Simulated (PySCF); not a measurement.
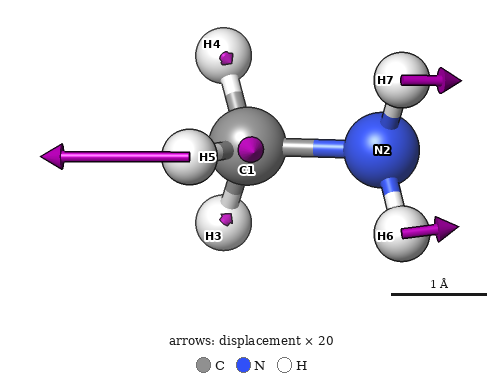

A relaxation of CH$_{5}$N. The starting structure is drawn; purple arrows show the displacements, 20 times their true length. The two geometries are superimposed by the best rigid fit.

A ball-and-stick model, seen from a free direction.

The start comes from MMFF94s.

Theory: PySCF, PBE0-D3(BJ)/def2-SVP geometry optimisation, gas phase. 

**Which element moves most?**

Hydrogen: up to 0.080 Å, against 0.025 Å for carbon.

**Describe the change and its energy.**

The largest move after the best rigid fit is that of H5, 0.080 Å. By element the largest moves are H 0.080 Å, C 0.025 Å, N 0.004 Å. Some distances before and after: C1–H5 1.094 → 1.111 Å, C1–H3 1.094 → 1.102 Å, C1–N2 1.452 → 1.447 Å. Among the angles between lasting bonds that change: N2–C1–H5 110.6° → 116.2°. The energy falls by 0.036 eV in 3 geometry steps.

Timing: the PBE0-D3(BJ)/def2-SVP geometry optimisation behind this (7 atoms in its input) needed 2.7 s on one thread of Arm Neoverse V1, with a peak memory of 0.26 GiB. The host was shared, so the time is rough.
